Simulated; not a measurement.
The Pu³⁰⁺ ion in the configuration [Kr] 4d10 4f14 5s2 5p2 (5p1/2: 2). The calculation used the in-house radial solver at this level: Dirac Kohn-Sham, PBE, spin-unpolarised, spherical densities, finite nucleus.

```
Z 94
configuration [Kr] 4d10 4f14 5s2 5p2 6s0 5d0 6p0
relativity Dirac
functional pbe,pbe
spin unpolarised
j_filling energy
nucleus finite rms 5.8948 fm
c 137.035999084
```

Wanted: the electron density ρ(r) on a logarithmic scale.

The density falls from 3.1×10⁶ electrons/bohr³ at the inner end (r = 0.00053 bohr) to 0.001 at r = 1.35 bohr, a common measure of the size of an atom or ion. The steps in the slope mark the shells; the radial density has its minima at 0.018, 0.072 and 0.21 bohr.

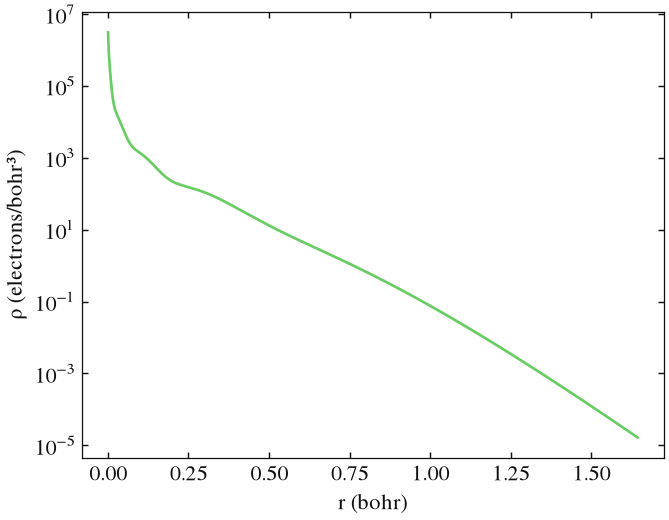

Run time: the run behind this took 0.14 s on one thread (processor not recorded).
